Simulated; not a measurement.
**Frequency calculation, with input and output: C2H5B**

System: C2H5B, SMILES BC=C.
Method: HF/3-21G, RHF.

The geometry was optimised with HF/3-21G. Figures and captions count atoms from 1; the log counts them from 0 in places.

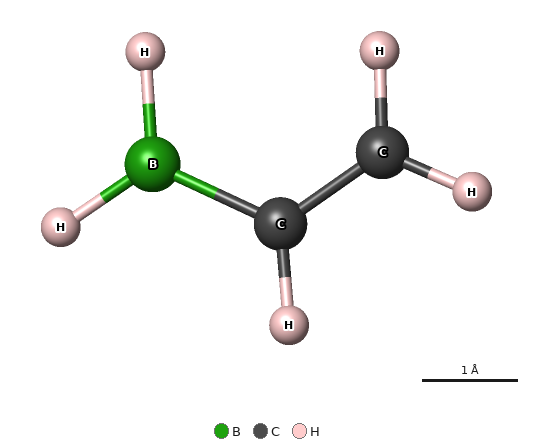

*The input geometry (ball-and-stick view, seen at a tilt).*

Bond lengths as drawn: B–C 1.55 Å, B–H 1.19 Å, C–C 1.33 Å and C–H 1.07 to 1.08 Å.

**Input**
```yaml
crystal:
  periodic: [false, false, false]
  atoms:
    - {symbol: B, position_ang: [-0.623856, 0.881524, -0.699059]}
    - {symbol: C, position_ang: [0.322309, 0.258988, 0.357589]}
    - {symbol: C, position_ang: [0.463429, -1.059246, 0.469720]}
    - {symbol: H, position_ang: [-1.238091, 0.164239, -1.426648]}
    - {symbol: H, position_ang: [-0.758697, 2.058946, -0.809241]}
    - {symbol: H, position_ang: [0.886859, 0.889289, 1.025231]}
    - {symbol: H, position_ang: [-0.073710, -1.736778, -0.168418]}
    - {symbol: H, position_ang: [1.113856, -1.514063, 1.195126]}
basis:
  gaussian: {orbitals: 3-21G.json}
hamiltonian: {xc: hf}
phonons: {temperatures: {t_min: 298.15, t_max: 298.15, t_step: 1}}
```

Run on 1 thread of AMD EPYC (Zen 5), 32 GiB of memory available, shared host.

Command:
```bash
dft run input.yaml --threads 1 --pin off --max-ram 3480MiB --events-out events.jsonl --progress --plain --runs-dir runs
```

**The program's output**
```
Functional definition: HF
  name "HF"
  exchange = exact_x
  correlation = 0
523 factors; integrals over basis functions are off by at most 5.3e-4 eV
mean field evaluation 1: about -2793.8949 eV, gradient 1.9e1 eV
mean field evaluation 2: about -2793.8913 eV, gradient 1.9e1 eV
mean field evaluation 4: about -2794.9923 eV, gradient 2.2e0 eV
mean field evaluation 8: about -2795.0055 eV, gradient 6.9e-3 eV
mean field -2795.00550828 eV, -102.7145579065 hartree, gradient 1.2e-5 eV, S^2 0.000000; 0 other end points of the search recorded, 0 dependent functions left out
the calculation of the forces begins
reference -2795.00550828 eV, -102.7145579065 hartree; 11, 11 occupied and 26, 26 virtual orbitals, 523 factors
these checks for a lower state are left out or cut short: stability, starts, cluster_reference, orbital_swaps, neighbouring_geometries, increment
523 factors; integrals over basis functions are off by at most 5.3e-4 eV
mean field evaluation 16: about -2795.0054 eV, gradient 1.4e-6 eV
mean field -2795.00542381 eV, -102.7145548021 hartree, gradient 1.4e-6 eV, S^2 0.000000; 0 other end points of the search recorded, 0 dependent functions left out
[... from here on the field's lines of each further geometry are left out, up to the last ...]
the calculation of the forces begins
reference -2795.00544751 eV, -102.7145556733 hartree; 11, 11 occupied and 26, 26 virtual orbitals, 523 factors
these checks for a lower state are left out or cut short: stability, starts, cluster_reference, orbital_swaps, neighbouring_geometries, increment
523 factors; integrals over basis functions are off by at most 5.3e-4 eV
mean field -2795.00544782 eV, -102.7145556847 hartree, gradient 1.4e-6 eV, S^2 0.000000; 0 other end points of the search recorded, 0 dependent functions left out
the calculation of the forces begins
reference -2795.00544782 eV, -102.7145556847 hartree; 11, 11 occupied and 26, 26 virtual orbitals, 523 factors
Total energy: -2795.00550828 eV, -102.7145579065 hartree
Atom 0 at    -0.623856     0.881524    -0.699059 Å, force     0.000219    -0.000025     0.000154 eV/Å
Atom 1 at     0.322309     0.258988     0.357589 Å, force     0.000077     0.000351     0.000069 eV/Å
Atom 2 at     0.463429    -1.059246     0.469720 Å, force    -0.000075    -0.000097    -0.000076 eV/Å
Atom 3 at    -1.238091     0.164239    -1.426648 Å, force    -0.000064    -0.000051    -0.000052 eV/Å
Atom 4 at    -0.758697     2.058946    -0.809241 Å, force    -0.000001    -0.000014     0.000024 eV/Å
Atom 5 at     0.886859     0.889289     1.025231 Å, force    -0.000202     0.000019    -0.000165 eV/Å
Atom 6 at    -0.073710    -1.736778    -0.168418 Å, force     0.000089    -0.000036     0.000154 eV/Å
Atom 7 at     1.113856    -1.514063     1.195126 Å, force    -0.000042    -0.000148    -0.000108 eV/Å
Dipole moment:     0.120935    -0.194165     0.130807 e Å
Vibrations: 262.72 412.09 610.74 906.60 992.38 1099.95 1166.90 1199.95 1223.04 1347.25 1462.91 1602.30 1790.45 2696.03 2767.45 3294.23 3306.60 3377.62 cm⁻¹, zero-point energy 1.829957 eV
```

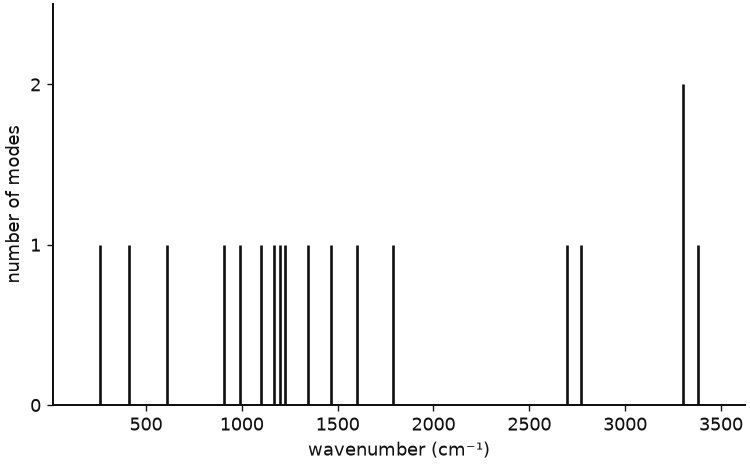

*Harmonic vibrational wavenumbers from the force constants; neighbouring modes closer than 14 cm⁻¹ are counted in one stick.*

18 modes from 263 to 3378 cm⁻¹, none imaginary.

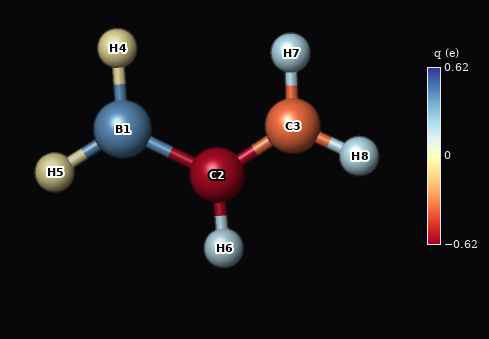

*Mulliken charges, as the colour of each atom (ball-and-stick view, seen on its broad side; atoms are numbered from 1 in the order of the input).*

By element: B +0.42, C −0.59 to −0.37 and H −0.06 to +0.23 e.

**Key numbers**

```tsv
quantity	value
outcome	converged
total energy	−102.714558 hartree
basis functions	37
largest force	0.000 eV/Å
zero-point energy	0.067250 hartree
dipole moment	1.27 D
wavenumbers, lowest and highest	263 and 3378 cm⁻¹
wall time	5.4 s
peak memory	0.097 GiB
```
